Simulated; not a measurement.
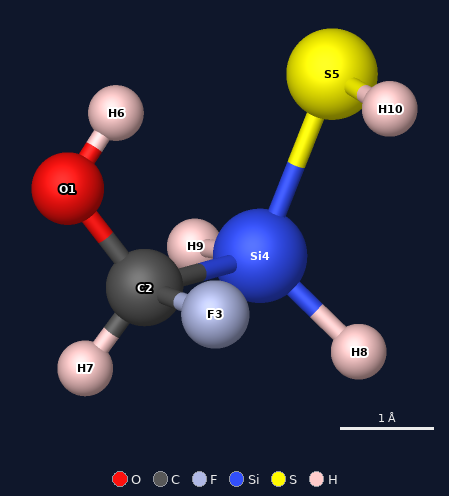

Figure 1. The structure as given in the input (ball-and-stick view, seen at a tilt; atoms are numbered from 1 in the order of the input).

**CH$_{5}$FOSSi: a changed input and its effect**

System: CH$_{5}$FOSSi, SMILES OC(F)[SiH2]S.
Method of the first run: RKS r2SCAN-D4/def2-TZVPP.

The geometry comes from this level: PBE0-D4/def2-TZVP. Text and figures count atoms from 1; the logs count them from 0 in places.

The input, the first run:
```yaml
crystal:
  periodic: [false, false, false]
  atoms:
    - {symbol: O, position_ang: [-0.853340, 0.861081, 1.359230]}
    - {symbol: C, position_ang: [0.376631, 0.401769, 0.966028]}
    - {symbol: F, position_ang: [1.131452, 1.447083, 0.413647]}
    - {symbol: Si, position_ang: [0.258664, -0.952578, -0.381097]}
    - {symbol: S, position_ang: [-1.172879, -0.224774, -1.796719]}
    - {symbol: H, position_ang: [-1.419856, 0.931966, 0.576877]}
    - {symbol: H, position_ang: [0.906620, 0.087890, 1.870059]}
    - {symbol: H, position_ang: [1.582229, -1.212169, -0.995664]}
    - {symbol: H, position_ang: [-0.331592, -2.192326, 0.177794]}
    - {symbol: H, position_ang: [-0.394729, 0.800959, -2.187156]}
basis:
  gaussian: {orbitals: def2-TZVPP}
hamiltonian: {xc: r2scan, dispersion: d4}
output: {forces: true, orbitals: {seedname: orbitals}}
```

Command:
```bash
dft run in.yaml --threads 4 --pin off --events-out ev --progress --plain --max-ram 10444MiB
```

Hardware: 4 threads of Arm Neoverse V2, 23 GiB of memory available, shared host.

Output (the first run):
```
Functional definition: r2SCAN
  parameter k0 = 0.174
  parameter k1 = 0.065
  parameter a1 = 4.9479
  exchange = r2scan_x(k0 = k0, k1 = k1, a1 = a1)
  correlation = r2scan_c
1354 factors; their error is unknown
mean field evaluation 1: about -24590.2648 eV, gradient 5.2e1 eV
mean field evaluation 2: about -24581.4512 eV, gradient 8.6e1 eV
mean field evaluation 4: about -24594.9961 eV, gradient 5.4e0 eV
mean field evaluation 8: about -24595.0460 eV, gradient 2.3e-1 eV
mean field evaluation 16: about -24595.0145 eV, gradient 4.2e-4 eV
mean field -24595.01454175 eV, -903.8501133098 hartree, gradient 6.9e-5 eV, S^2 0.000000; 0 other end points of the search recorded, 0 dependent functions left out
the calculation of the forces begins
reference -24595.01455292 eV, -903.8501137203 hartree; 29, 29 occupied and 218, 218 virtual orbitals, 1354 factors
Total energy: -24595.07039682 eV, -903.8521659455 hartree
Atom 0 at    -0.853340     0.861081     1.359230 Å, force    -0.259037     0.120191     0.171525 eV/Å
Atom 1 at     0.376631     0.401769     0.966028 Å, force     0.050035    -0.447495     0.076762 eV/Å
Atom 2 at     1.131452     1.447083     0.413647 Å, force     0.228161     0.329691    -0.178816 eV/Å
Atom 3 at     0.258664    -0.952578    -0.381097 Å, force     0.036164    -0.052723    -0.012989 eV/Å
Atom 4 at    -1.172879    -0.224774    -1.796719 Å, force    -0.042240     0.005650    -0.037724 eV/Å
Atom 5 at    -1.419856     0.931966     0.576877 Å, force    -0.021561     0.004881    -0.049212 eV/Å
Atom 6 at     0.906620     0.087890     1.870059 Å, force     0.000387     0.019345     0.024169 eV/Å
Atom 7 at     1.582229    -1.212169    -0.995664 Å, force    -0.011084    -0.003236     0.013033 eV/Å
Atom 8 at    -0.331592    -2.192326     0.177794 Å, force     0.010767     0.015392    -0.009519 eV/Å
Atom 9 at    -0.394729     0.800959    -2.187156 Å, force     0.008408     0.008305     0.002771 eV/Å
Dipole moment:     0.043195    -0.236300    -0.127158 e Å
```

For the second run the input was changed thus:
```diff
-hamiltonian: {xc: r2scan, dispersion: d4}
+hamiltonian: {xc: pbe, dispersion: d4}
```

What does this change do to the results?

The total energies belong to different models, so their difference says nothing on which is more stable or more accurate. The largest force goes from 0.457 to 0.796 eV/Å. The HOMO goes from −6.89 to −6.60 eV. The LUMO goes from −0.58 to −0.98 eV. The dipole moment goes from 1.31 to 1.24 D. On the same kind of shared host the second run took about 0.51 times as long.

Output (the second run):
```
Functional definition: PBE
  parameter kappa = 0.804
  parameter beta = 0.06672455060314922
  exchange = pbe_x(kappa = kappa, mu = beta*pi^2/3)
  correlation = pbe_c(beta = beta)
1354 factors; their error is unknown
mean field evaluation 1: about -24578.3002 eV, gradient 5.7e1 eV
mean field evaluation 2: about -24560.1543 eV, gradient 1.1e2 eV
mean field evaluation 4: about -24584.2064 eV, gradient 8.7e0 eV
mean field evaluation 8: about -24584.3405 eV, gradient 3.3e-1 eV
mean field evaluation 16: about -24584.3101 eV, gradient 6.2e-4 eV
mean field -24584.31012056 eV, -903.4567330867 hartree, gradient 2.4e-5 eV, S^2 0.000000; 0 other end points of the search recorded, 0 dependent functions left out
the calculation of the forces begins
reference -24584.31015899 eV, -903.4567344989 hartree; 29, 29 occupied and 218, 218 virtual orbitals, 1354 factors
Total energy: -24584.54206594 eV, -903.4652569220 hartree
Atom 0 at    -0.853340     0.861081     1.359230 Å, force    -0.254276     0.140140     0.619953 eV/Å
Atom 1 at     0.376631     0.401769     0.966028 Å, force    -0.020087    -0.441571     0.065097 eV/Å
Atom 2 at     1.131452     1.447083     0.413647 Å, force     0.464891     0.563780    -0.316890 eV/Å
Atom 3 at     0.258664    -0.952578    -0.381097 Å, force     0.078703    -0.053369     0.008494 eV/Å
Atom 4 at    -1.172879    -0.224774    -1.796719 Å, force    -0.321653    -0.118162    -0.076979 eV/Å
Atom 5 at    -1.419856     0.931966     0.576877 Å, force    -0.293731     0.013479    -0.426297 eV/Å
Atom 6 at     0.906620     0.087890     1.870059 Å, force     0.114923    -0.095381     0.224281 eV/Å
Atom 7 at     1.582229    -1.212169    -0.995664 Å, force     0.155871    -0.049390    -0.075979 eV/Å
Atom 8 at    -0.331592    -2.192326     0.177794 Å, force    -0.072456    -0.148113     0.046184 eV/Å
Atom 9 at    -0.394729     0.800959    -2.187156 Å, force     0.147814     0.188588    -0.067863 eV/Å
Dipole moment:     0.034023    -0.221174    -0.127204 e Å
```

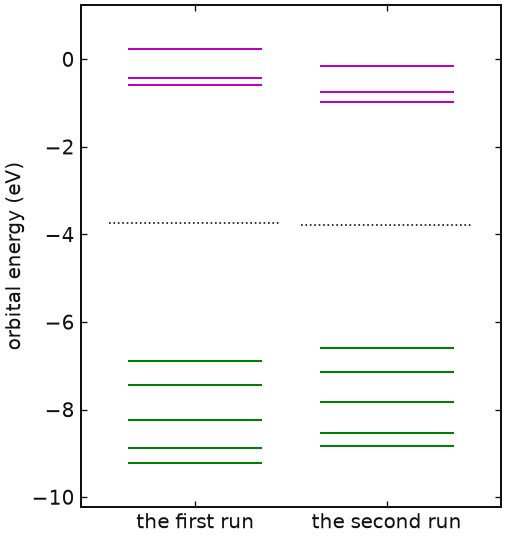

Figure 2. The five highest filled and three lowest empty orbital energies of the two runs; the dotted lines part filled from empty levels. The HOMO–LUMO gap is 6.30 eV in the first run and 5.62 eV in the second run.

The two runs side by side:

```csv
quantity,the first run,the second run
outcome,converged,converged
total energy (hartree),−903.852166,−903.465257
HOMO (eV),−6.89,−6.60
LUMO (eV),−0.58,−0.98
dipole moment (D),1.31,1.24
largest force (eV/Å),0.457,0.796
basis functions,247,247
wall time (shared host),4 s,2 s
```
